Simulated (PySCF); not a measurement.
# Run report: C$_{3}$H$_{10}$O$_{3}$SSi$_{2}$, NMR shielding calculation

C$_{3}$H$_{10}$O$_{3}$SSi$_{2}$, computed with GIAO B3LYP/6-31G* NMR shielding, non-relativistic, gas phase (PySCF 2.14.0).

The geometry comes from this level: GFN2-xTB. Figures and captions count atoms from 1; the log counts them from 0 in places.

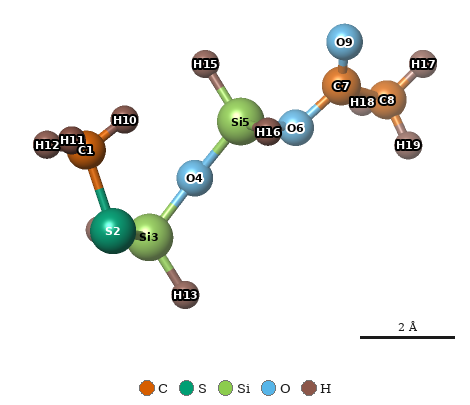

**Figure 1.** The structure (ball-and-stick view, seen at a tilt; atoms are numbered from 1 in the order of the input).

Input:
```
{"job": {"xc": "B3LYP", "basis": "6-31G*", "kind": "nmr", "pop": false}, "charge": 0, "multiplicity": 1}
C     -3.657697     0.372809    -0.253600
S     -3.464470    -1.377735    -0.720005
Si    -1.599790    -1.313800    -1.760818
O     -0.523087    -0.504135    -0.865346
Si     0.102670     0.082159     0.498407
O      1.710931    -0.211504     0.265588
C      2.609586     0.216543     1.143273
C      4.013729    -0.159353     0.766218
O      2.298340     0.835983     2.124357
H     -2.771239     0.702032     0.280231
H     -4.529095     0.430425     0.389356
H     -3.814040     0.972031    -1.144845
H     -1.193270    -2.697186    -1.900322
H     -1.712371    -0.514931    -2.972099
H     -0.158366     1.513676     0.491600
H     -0.367118    -0.661485     1.655424
H      4.712724     0.228051     1.501010
H      4.241676     0.243570    -0.217962
H      4.091082    -1.243103     0.712070
```

The first line tells a small driver script what to run in PySCF; the rest is the geometry in Å.

Hardware: 1 CPU thread, shared host.

Launch command:
```bash
OMP_NUM_THREADS=1 python <driver script> task.json out
```

The program's output:
```
coarse grid: 17592 points
cycle   1  E = -1323.1439918281  dE =  1.336e+00  |g| = 1.257e+00  |ddm| = 4.174e+00
cycle   2  E = -1322.5231276100  dE =  6.209e-01  |g| = 2.187e+00  |ddm| = 2.656e+00
cycle   3  E = -1323.4254688894  dE = -9.023e-01  |g| = 3.237e-01  |ddm| = 1.886e+00
cycle   4  E = -1323.4446874644  dE = -1.922e-02  |g| = 1.192e-01  |ddm| = 3.299e-01
cycle   5  E = -1323.4469099833  dE = -2.223e-03  |g| = 4.290e-02  |ddm| = 1.110e-01
cycle   6  E = -1323.4473417601  dE = -4.318e-04  |g| = 8.075e-03  |ddm| = 4.611e-02
cycle   7  E = -1323.4473529106  dE = -1.115e-05  |g| = 2.980e-03  |ddm| = 7.582e-03
cycle   8  E = -1323.4473546381  dE = -1.728e-06  |g| = 5.884e-04  |ddm| = 2.502e-03
final grid: 156568 points
cycle   9  E = -1323.3339440672  dE = -1.514e-05  |g| = 5.939e-03  |ddm| = 1.663e-02
cycle  10  E = -1323.3339359161  dE =  8.151e-06  |g| = 8.536e-03  |ddm| = 1.135e-02
cycle  11  E = -1323.3339524196  dE = -1.650e-05  |g| = 1.697e-03  |ddm| = 7.102e-03
cycle  12  E = -1323.3339529615  dE = -5.418e-07  |g| = 2.860e-04  |ddm| = 1.351e-03
cycle  13  E = -1323.3339529794  dE = -1.789e-08  |g| = 8.708e-05  |ddm| = 3.596e-04
cycle  14  E = -1323.3339529808  dE = -1.426e-09  |g| = 2.769e-05  |ddm| = 8.077e-05
cycle  15  E = -1323.3339529809  dE = -1.605e-10  |g| = 7.350e-06  |ddm| = 3.050e-05
```

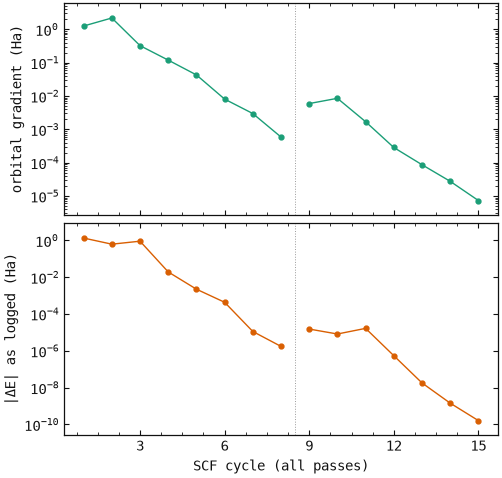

**Figure 2.** Convergence of the self-consistent field: orbital gradient and size of the energy change against the SCF cycle. The dotted line marks the change from a coarse to the final integration grid. The first 8 cycles use a coarse grid, the final grid takes over at cycle 9, and the field converges after 15 cycles in all.

```
converged SCF energy = -1323.3339529809

GIAO shielding tensors (ppm)
atom      isotropic    diamagn.    paramagn.     s11        s22        s33       span
  0 C      179.762     253.274     -73.513    171.619    173.829    193.837     22.219
  1 S      665.069    1056.838    -391.769    577.877    648.487    768.843    190.966
  2 Si     413.070     881.919    -468.848    369.107    423.331    446.772     77.665
  3 O      281.656     398.606    -116.950    226.924    280.387    337.657    110.733
  4 Si     433.792     884.857    -451.065    426.001    431.311    444.064     18.062
  5 O      138.116     401.208    -263.092     19.709    160.281    234.357    214.647
  6 C       33.159     243.534    -210.375    -56.620     64.763     91.335    147.955
  7 C      170.665     250.625     -79.960    149.832    164.362    197.800     47.969
  8 O      -84.134     402.487    -486.621   -315.040   -190.806    253.445    568.485
  9 H       30.666      34.217      -3.551     24.214     30.917     36.867     12.653
 10 H       30.416      30.256       0.160     25.153     27.721     38.373     13.220
 11 H       30.301      30.939      -0.638     25.340     27.914     37.649     12.309
 12 H       27.011      29.697      -2.686     22.755     25.334     32.944     10.189
 13 H       26.795      30.331      -3.537     22.300     25.537     32.546     10.246
 14 H       26.965      33.888      -6.923     22.549     26.857     31.491      8.942
 15 H       26.914      33.406      -6.492     22.470     27.025     31.246      8.775
 16 H       30.885      26.145       4.739     27.176     29.459     36.019      8.843
 17 H       30.457      29.271       1.185     27.061     30.207     34.101      7.040
 18 H       30.444      28.844       1.600     27.079     30.146     34.107      7.029
```

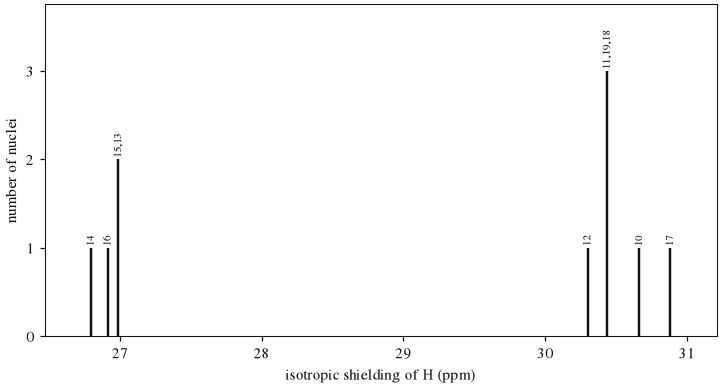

**Figure 3.** Isotropic shieldings of the hydrogen nuclei in this fixed geometry, labelled by atom number; shielding grows to the right, so chemical shift grows to the left. The least shielded is H14 (26.8 ppm), the most shielded H17 (30.9 ppm).

Summary:

- outcome: converged
- total energy: −1323.333953 hartree
- HOMO: −6.63 eV
- LUMO: 0.10 eV
- dipole moment: 1.71 D
- isotropic shielding, C: 33.2 to 179.8 ppm
- isotropic shielding, S: 665.1 ppm
- isotropic shielding, Si: 413.1 to 433.8 ppm
- isotropic shielding, O: −84.1 to 281.7 ppm
- isotropic shielding, H: 26.8 to 30.9 ppm
- wall time: 24 s
- peak memory: 0.81 GiB

Hardware: one thread of Arm Neoverse V1. The machine was shared with other jobs.
